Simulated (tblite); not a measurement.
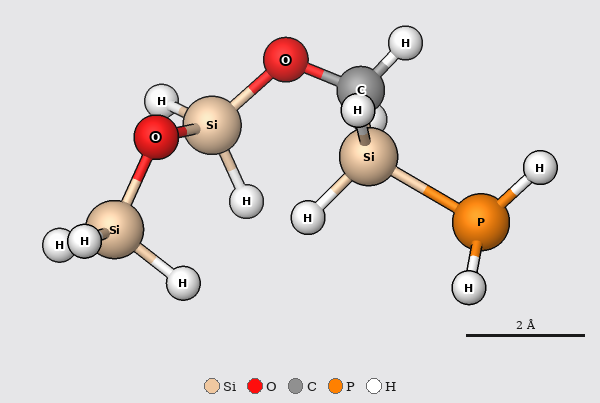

*The structure as given in the input (ball-and-stick view, seen at a tilt).*

Bond lengths as drawn: C–H 1.10 to 1.11 Å, C–O 1.38 Å, C–Si 1.84 Å, H–P 1.46 Å, H–Si 1.43 to 1.50 Å, O–Si 1.69 to 1.73 Å and P–Si 2.22 Å.

# CH₁₁O₂PSi₃: geometry relaxation (part 1 of 4)

CH₁₁O₂PSi₃, SMILES [SiH3]O[SiH2]OC[SiH2]P, computed with GFN2-xTB geometry optimisation, gas phase (tblite 0.8.0).

It belongs to a series of runs on one base structure; here: constitutional isomer.

### The input
```
{"job": {"kind": "relax", "xc": "GFN2-xTB", "basis": "xTB"}, "charge": 0, "multiplicity": 1}
Si     2.872400     1.287000    -0.148800
O      2.024900     0.089800     0.772500
Si     1.373400    -1.139000    -0.187800
O     -0.006000    -1.895400     0.435900
C     -1.196100    -1.618500    -0.206400
Si    -1.507900     0.197200    -0.127800
P     -3.250900     0.820600    -1.356400
H      3.100100     2.462100     0.700900
H      1.856700     1.736900    -1.146200
H      4.036400     0.774500    -0.810400
H      1.030300    -0.588800    -1.513800
H      2.401100    -2.161700    -0.410400
H     -1.085900    -2.001600    -1.231600
H     -2.039100    -2.187500     0.240400
H     -0.362000     0.896000    -0.731300
H     -1.692400     0.606400     1.304800
H     -3.120000     2.261000    -1.535500
H     -4.443700     0.467200    -0.589400
```

The first line tells a small driver script what to run in tblite; the rest is the geometry in Å.

Hardware: 1 CPU thread, shared host.

Launch command:
```bash
OMP_NUM_THREADS=1 python <driver script> task.json out
```

### What the program printed
```
step      E/eV     max force
  0    -644.53527    2.570
  1    -644.89946    1.606
  2    -645.16952    1.038
  3    -645.30789    1.089
  4    -645.50705    0.837
  5    -645.58043    0.727
  6    -645.63182    0.538
  7    -645.66001    0.348
  8    -645.68990    0.371
  9    -645.72276    0.405
 10    -645.75723    0.460
 11    -645.79380    0.450
 12    -645.83561    0.446
 13    -645.87177    0.439
 14    -645.90022    0.394
 15    -645.92492    0.484
 16    -645.94401    0.391
 17    -645.96137    0.424
 18    -645.98022    0.473
 19    -645.99968    0.395
 20    -646.01942    0.441
 21    -646.03833    0.409
 22    -646.05581    0.324
 23    -646.06947    0.240
 24    -646.07917    0.242
 25    -646.08801    0.295
 26    -646.09743    0.237
 27    -646.10607    0.208
 28    -646.11184    0.269
 29    -646.11353    0.209
 30    -646.11816    0.147
 31    -646.12041    0.123
 32    -646.12318    0.121
 33    -646.12487    0.094
 34    -646.12658    0.095
 35    -646.12797    0.102
 36    -646.12964    0.088
 37    -646.13091    0.100
 38    -646.13173    0.090
 39    -646.13227    0.056
 40    -646.13274    0.064
 41    -646.13323    0.067
 42    -646.13383    0.079
 43    -646.13450    0.081
 44    -646.13514    0.054
 45    -646.13570    0.062
 46    -646.13637    0.070
 47    -646.13742    0.092
 48    -646.13893    0.123
 49    -646.14050    0.101
 50    -646.14164    0.079
 51    -646.14240    0.068
 52    -646.14313    0.076
 53    -646.14387    0.096
 54    -646.14468    0.089
 55    -646.14549    0.095
 56    -646.14676    0.092
 57    -646.14779    0.102
 58    -646.14959    0.105
 59    -646.15067    0.074
 60    -646.15136    0.059
 61    -646.15190    0.062
 62    -646.15262    0.087
 63    -646.15341    0.078
 64    -646.15406    0.059
 65    -646.15473    0.054
 66    -646.15533    0.046
 67    -646.15586    0.049
 68    -646.15638    0.063
 69    -646.15702    0.064
 70    -646.15775    0.067
 71    -646.15867    0.081
 72    -646.15966    0.077
 73    -646.16044    0.075
 74    -646.16093    0.067
 75    -646.16130    0.053
 76    -646.16168    0.056
 77    -646.16212    0.094
 78    -646.16268    0.091
 79    -646.16334    0.063
 80    -646.16386    0.034
 81    -646.16405    0.038
 82    -646.16437    0.048
 83    -646.16473    0.054
 84    -646.16522    0.049
 85    -646.16563    0.045
 86    -646.16594    0.042
 87    -646.16619    0.040
 88    -646.16650    0.041
 89    -646.16707    0.067
 90    -646.16806    0.119
 91    -646.16935    0.125
 92    -646.17038    0.111
 93    -646.17106    0.049
 94    -646.17157    0.053
 95    -646.17209    0.050
 96    -646.17251    0.040
 97    -646.17272    0.031
 98    -646.17284    0.032
 99    -646.17296    0.031
100    -646.17311    0.025
101    -646.17336    0.032
102    -646.17366    0.034
103    -646.17393    0.031
104    -646.17410    0.028
105    -646.17420    0.026
106    -646.17430    0.026
107    -646.17445    0.028
108    -646.17465    0.033
109    -646.17483    0.026
110    -646.17494    0.023
111    -646.17501    0.023
112    -646.17510    0.023
113    -646.17524    0.029
114    -646.17543    0.035
115    -646.17561    0.032
116    -646.17575    0.027
117    -646.17587    0.023
118    -646.17598    0.021
119    -646.17613    0.022
120    -646.17629    0.030
121    -646.17645    0.036
122    -646.17667    0.038
123    -646.17693    0.027
124    -646.17711    0.024
125    -646.17721    0.038
126    -646.17731    0.025
127    -646.17740    0.024
128    -646.17750    0.018
129    -646.17756    0.019
130    -646.17765    0.019
131    -646.17775    0.029
132    -646.17788    0.038
133    -646.17803    0.040
134    -646.17817    0.031
135    -646.17831    0.030
136    -646.17843    0.022
137    -646.17854    0.024
138    -646.17865    0.029
139    -646.17877    0.029
140    -646.17891    0.025
141    -646.17907    0.018
142    -646.17913    0.018
143    -646.17918    0.024
144    -646.17924    0.034
145    -646.17935    0.043
146    -646.17951    0.042
147    -646.17969    0.037
148    -646.17985    0.031
149    -646.17997    0.033
150    -646.18009    0.031
151    -646.18021    0.027
152    -646.18031    0.023
153    -646.18037    0.021
154    -646.18040    0.014
155    -646.18044    0.017
156    -646.18048    0.021
157    -646.18053    0.018
158    -646.18057    0.014
159    -646.18061    0.011
160    -646.18064    0.014
161    -646.18068    0.016
162    -646.18071    0.014
163    -646.18073    0.010
164    -646.18075    0.009
```

### Trajectory as extended XYZ (Å, eV, eV/Å), 45 of the 165 frames kept, from step=0 to step=164
```
18
Properties=species:S:1:pos:R:3:forces:R:3 step=0 energy=-644.53527
Si    2.8724    1.2870   -0.1488   -1.7240  -0.1290   0.9500
O     2.0249    0.0898    0.7725    0.2960   0.0510  -2.3440
Si    1.3734   -1.1390   -0.1878   -0.2160  -0.3230   1.1650
O    -0.0060   -1.8954    0.4359    2.4560   0.7570   0.0230
C    -1.1961   -1.6185   -0.2064   -0.9490  -1.1650  -0.6620
Si   -1.5079    0.1972   -0.1278   -0.7280   2.1010   0.7370
P    -3.2509    0.8206   -1.3564   -0.5660  -0.3350  -1.0870
H     3.1001    2.4621    0.7009    0.0200  -0.4360   0.1670
H     1.8567    1.7369   -1.1462    0.4440  -0.0770   0.1640
H     4.0364    0.7745   -0.8104    0.3410  -0.3190  -0.0550
H     1.0303   -0.5888   -1.5138    0.1480  -0.2560   0.1990
H     2.4011   -2.1617   -0.4104   -0.2490   0.0740   0.2990
H    -1.0859   -2.0016   -1.2316   -0.3820   0.1340  -0.0900
H    -2.0391   -2.1875    0.2404    0.5860   0.0130   0.0750
H    -0.3620    0.8960   -0.7313   -0.3430   0.1700   0.1170
H    -1.6924    0.6064    1.3048    0.2230  -0.1940  -0.3710
H    -3.1200    2.2610   -1.5355   -0.4720  -1.1240   0.9770
H    -4.4437    0.4672   -0.5894    1.1140   1.0590  -0.2650
18
Properties=species:S:1:pos:R:3:forces:R:3 step=4 energy=-645.50705
Si    2.8070    1.2992   -0.1314    0.5410   0.1240  -0.3890
O     2.0340    0.0817    0.5991    0.0390   0.2020   0.6190
Si    1.3979   -1.1705   -0.1853   -0.3430  -0.3360  -0.3750
O     0.0619   -1.8298    0.4253   -0.4960   0.1320  -0.0600
C    -1.1970   -1.6110   -0.2175   -0.0920   0.3360   0.0920
Si   -1.5788    0.3019   -0.1149    0.0260  -0.8000  -0.2460
P    -3.2838    0.7566   -1.5031    0.2020  -0.2580  -0.2300
H     3.0963    2.4063    0.7455   -0.0410  -0.0400   0.4780
H     1.8894    1.7442   -1.1503   -0.1880   0.3170  -0.4120
H     4.0130    0.7634   -0.7761   -0.0700   0.0330   0.1370
H     1.0537   -0.6328   -1.4800   -0.0450  -0.0460  -0.5800
H     2.3910   -2.1722   -0.3623    0.4710  -0.6040   0.1920
H    -1.1257   -1.9894   -1.2514   -0.0520   0.2540   0.2440
H    -1.9731   -2.2167    0.2766    0.4090   0.0920   0.1050
H    -0.4072    0.9332   -0.7163   -0.1480   0.3140   0.0340
H    -1.6757    0.6019    1.3145   -0.0940   0.1170   0.0590
H    -3.1900    2.1318   -1.4056   -0.1150  -0.0160   0.2060
H    -4.3214    0.6088   -0.6081   -0.0060   0.1800   0.1250
18
Properties=species:S:1:pos:R:3:forces:R:3 step=7 energy=-645.66001
Si    2.8185    1.3162   -0.1538   -0.2790  -0.0080   0.0990
O     2.0337    0.0842    0.5886   -0.0350  -0.0640  -0.1990
Si    1.3998   -1.1941   -0.2129    0.2040   0.0870  -0.0310
O     0.0423   -1.8011    0.4201    0.3180   0.1340  -0.0110
C    -1.2031   -1.5858   -0.2127   -0.0050  -0.2140   0.0350
Si   -1.5954    0.2729   -0.1298    0.0090   0.1770   0.0870
P    -3.2815    0.7239   -1.5525   -0.0610   0.1120   0.2910
H     3.0899    2.3817    0.7988   -0.0840  -0.1770   0.2000
H     1.8879    1.7745   -1.1841    0.1040   0.1950  -0.0980
H     4.0104    0.7596   -0.7593    0.2380  -0.0450  -0.0730
H     1.0579   -0.6529   -1.5220    0.0600  -0.1920  -0.2840
H     2.4191   -2.2210   -0.3280   -0.0820  -0.1000   0.2050
H    -1.1421   -1.9631   -1.2394   -0.0420   0.1200  -0.0350
H    -1.9262   -2.2192    0.2998   -0.0920  -0.0110   0.1610
H    -0.4372    0.9710   -0.7071   -0.1920   0.1500   0.0660
H    -1.6813    0.6100    1.3154   -0.1290   0.0150  -0.2910
H    -3.2156    2.0910   -1.3557    0.1450   0.0320  -0.1150
H    -4.2858    0.6584   -0.6068   -0.0760  -0.2090  -0.0060
18
Properties=species:S:1:pos:R:3:forces:R:3 step=11 energy=-645.79380
Si    2.7979    1.3330   -0.1680    0.3410   0.0480  -0.0950
O     2.0245    0.0774    0.5314    0.0020   0.0460  -0.2920
Si    1.4449   -1.2093   -0.2764   -0.1100  -0.1500  -0.2370
O     0.0848   -1.7443    0.4043   -0.1450  -0.1630  -0.1300
C    -1.1954   -1.5905   -0.1861    0.1300   0.2460   0.0310
Si   -1.6108    0.2702   -0.1361   -0.0050  -0.0490  -0.0730
P    -3.2909    0.7148   -1.5320   -0.1320  -0.0010  -0.1190
H     3.0539    2.2991    0.9048   -0.1290  -0.2180  -0.0900
H     1.9220    1.8604   -1.2390    0.2650   0.0080   0.2220
H     4.0421    0.7622   -0.7481   -0.3160   0.2610   0.1260
H     1.0887   -0.7365   -1.6347    0.2490  -0.2650   0.1740
H     2.4228   -2.2946   -0.2355   -0.1660   0.1690   0.0520
H    -1.1683   -1.9141   -1.2340    0.0110  -0.2050   0.1480
H    -1.8972   -2.2259    0.3658    0.1580   0.0580  -0.0800
H    -0.5121    1.0565   -0.6846    0.1240   0.0910  -0.0820
H    -1.7300    0.6311    1.2618   -0.1620   0.1440   0.3940
H    -3.1975    2.0741   -1.3404    0.0780   0.1370  -0.0730
H    -4.2882    0.6426   -0.5943   -0.1930  -0.1580   0.1230
18
Properties=species:S:1:pos:R:3:forces:R:3 step=15 energy=-645.92492
Si    2.8183    1.3636   -0.1862   -0.0920   0.0200   0.1520
O     2.0117    0.0739    0.3699   -0.0610  -0.0190  -0.0570
Si    1.4748   -1.2581   -0.3715   -0.0750  -0.0800   0.1850
O     0.1218   -1.7197    0.3577   -0.0670  -0.2150   0.0470
C    -1.1704   -1.5554   -0.1583   -0.1480   0.0090  -0.1230
Si   -1.6320    0.2940   -0.1340   -0.0160   0.2200   0.1650
P    -3.3414    0.7088   -1.5278    0.0380  -0.0180   0.0950
H     2.9811    2.1547    1.0153   -0.0080   0.1530   0.0840
H     2.0288    1.9713   -1.2524    0.0040   0.1650  -0.0210
H     4.0414    0.8191   -0.7213    0.4440   0.0180  -0.1910
H     1.1863   -0.9010   -1.7503    0.1110  -0.1090  -0.2160
H     2.3905   -2.3454   -0.1113    0.1190  -0.0480  -0.0390
H    -1.1970   -1.9093   -1.1957   -0.0040  -0.1250  -0.0080
H    -1.8264   -2.2120    0.4248   -0.0290   0.1790  -0.0160
H    -0.5774    1.1713   -0.6736    0.0160  -0.1670   0.0290
H    -1.8271    0.6853    1.2716   -0.0560   0.0090  -0.0070
H    -3.1658    2.0728   -1.3385   -0.2120  -0.0950  -0.0070
H    -4.3258    0.5924   -0.5597    0.0380   0.1020  -0.0710
18
Properties=species:S:1:pos:R:3:forces:R:3 step=19 energy=-645.99968
Si    2.8440    1.3786   -0.1772    0.1750  -0.0390  -0.1270
O     1.9895    0.0724    0.2578    0.0190   0.0490  -0.0420
Si    1.4726   -1.3113   -0.4021    0.1420   0.0010  -0.1770
O     0.1169   -1.7615    0.3317    0.0520   0.1330  -0.1400
C    -1.1781   -1.5239   -0.1661    0.0790  -0.1400   0.1180
Si   -1.6460    0.3406   -0.1003    0.0530  -0.2910  -0.0810
P    -3.3584    0.6956   -1.5086    0.1090  -0.0890   0.0160
H     2.9360    2.1087    1.0851    0.0270   0.0000  -0.1290
H     2.1023    2.0705   -1.2453    0.0900   0.0330   0.1570
H     4.1166    0.8797   -0.7369   -0.1430   0.1870   0.1520
H     1.2788   -1.0341   -1.8380    0.0400  -0.1800   0.2200
H     2.3956   -2.3741   -0.0557    0.0300   0.0040  -0.0130
H    -1.2192   -1.9414   -1.1784   -0.1640   0.1900  -0.0880
H    -1.8105   -2.1569    0.4544   -0.3790   0.0780   0.0800
H    -0.5955    1.1933   -0.6634    0.0930  -0.0470   0.0560
H    -1.8987    0.7233    1.2966    0.0160  -0.0070  -0.0010
H    -3.2072    2.0586   -1.3425   -0.2000   0.0420  -0.0140
H    -4.3475    0.5882   -0.5523   -0.0400   0.0770   0.0130
18
Properties=species:S:1:pos:R:3:forces:R:3 step=22 energy=-646.05581
Si    2.8782    1.3836   -0.1798   -0.1430   0.0950   0.0680
O     1.9770    0.0771    0.1697    0.1730   0.0490  -0.1330
Si    1.4936   -1.3480   -0.4369    0.0210   0.0300   0.2090
O     0.1252   -1.7785    0.2956   -0.0820   0.0210  -0.1190
C    -1.1822   -1.5273   -0.1597   -0.1210   0.0640   0.0100
Si   -1.6465    0.3429   -0.0804    0.1260  -0.1680   0.0000
P    -3.3536    0.6753   -1.4859   -0.1650   0.0690  -0.0710
H     2.9115    2.0844    1.1116    0.0750  -0.1070  -0.2130
H     2.1663    2.1501   -1.2160    0.0610  -0.0150   0.1030
H     4.1676    0.9501   -0.7318   -0.0640   0.0370   0.1450
H     1.3518   -1.1582   -1.8729   -0.0310  -0.0740  -0.1050
H     2.4079   -2.3929   -0.0221    0.0360   0.0020   0.0400
H    -1.2633   -1.9360   -1.1820   -0.1660   0.1840   0.2080
H    -1.8631   -2.1013    0.4860    0.1310  -0.0050  -0.1160
H    -0.5924    1.1896   -0.6439    0.0820  -0.0300   0.0730
H    -1.9444    0.7455    1.3070    0.0910  -0.0650  -0.0640
H    -3.2765    2.0496   -1.3500   -0.0230  -0.0200  -0.0540
H    -4.3658    0.6002   -0.5498   -0.0010  -0.0680   0.0190
18
Properties=species:S:1:pos:R:3:forces:R:3 step=26 energy=-646.09743
Si    2.8866    1.4138   -0.1801    0.0860  -0.0650  -0.1110
O     1.9926    0.0797    0.0023   -0.0010  -0.0910  -0.0350
Si    1.5264   -1.3959   -0.4783   -0.0680  -0.0530  -0.1290
O     0.1332   -1.7778    0.2327   -0.0340  -0.0030   0.0200
C    -1.1909   -1.4988   -0.1424    0.0250   0.0340  -0.0120
Si   -1.6540    0.3557   -0.0716   -0.1460   0.1510  -0.1090
P    -3.3915    0.6596   -1.4839    0.0870  -0.0260   0.0810
H     2.8807    1.9931    1.1487    0.0390   0.0950   0.1390
H     2.2609    2.2616   -1.1865   -0.1420   0.1040  -0.0550
H     4.2022    1.0309   -0.6851    0.0890  -0.0300   0.0780
H     1.4434   -1.3396   -1.9454   -0.0140  -0.0470   0.1630
H     2.4074   -2.4189    0.0632   -0.0330   0.1130   0.0240
H    -1.3481   -1.8973   -1.1480   -0.0840   0.0200  -0.1520
H    -1.8481   -2.0656    0.5232    0.0530  -0.0860   0.0920
H    -0.6027    1.2223   -0.6057    0.0710  -0.0350   0.0380
H    -1.9922    0.7656    1.3025    0.0980  -0.0550  -0.0110
H    -3.3288    2.0317   -1.3563   -0.0040   0.0580  -0.0610
H    -4.3860    0.5860   -0.5305   -0.0230  -0.0850   0.0410
18
Properties=species:S:1:pos:R:3:forces:R:3 step=30 energy=-646.11816
Si    2.8942    1.4209   -0.1885    0.0420   0.0350   0.0030
O     2.0099    0.0709   -0.0819    0.0030   0.0440  -0.0220
Si    1.5279   -1.4201   -0.4967   -0.0460   0.0220   0.0200
O     0.1245   -1.7809    0.2025   -0.0320   0.0770  -0.0280
C    -1.2029   -1.4826   -0.1417   -0.0620  -0.0550  -0.0440
Si   -1.6683    0.3776   -0.0802    0.1040  -0.0800   0.0660
P    -3.4029    0.6537   -1.4738   -0.0470   0.0230  -0.0580
H     2.8808    1.9712    1.1645   -0.0120  -0.0010  -0.0220
H     2.2795    2.3207   -1.1699   -0.0620  -0.0480   0.0470
H     4.2348    1.0638   -0.6472    0.0410  -0.0260   0.0250
H     1.4774   -1.4279   -1.9526   -0.0440  -0.0230  -0.0950
H     2.4058   -2.4068    0.1007   -0.0010   0.0150   0.0780
H    -1.4067   -1.8697   -1.1480    0.0350  -0.0160  -0.0500
H    -1.8338   -2.0597    0.5437   -0.0040   0.0250   0.0230
H    -0.5837    1.2187   -0.5796    0.0480   0.0200  -0.0280
H    -1.9876    0.7600    1.2991    0.0380   0.0220   0.0960
H    -3.3606    2.0318   -1.3747   -0.0280  -0.0020  -0.0240
H    -4.3970    0.5645   -0.5168    0.0280  -0.0340   0.0140
```

Timing: the GFN2-xTB geometry optimisation behind this (18 atoms in its input) took 2.1 s of wall time on one thread of Intel Xeon at 2.7 GHz, with a peak memory of 0.18 GiB. The machine was shared with other jobs, which can slow a run.
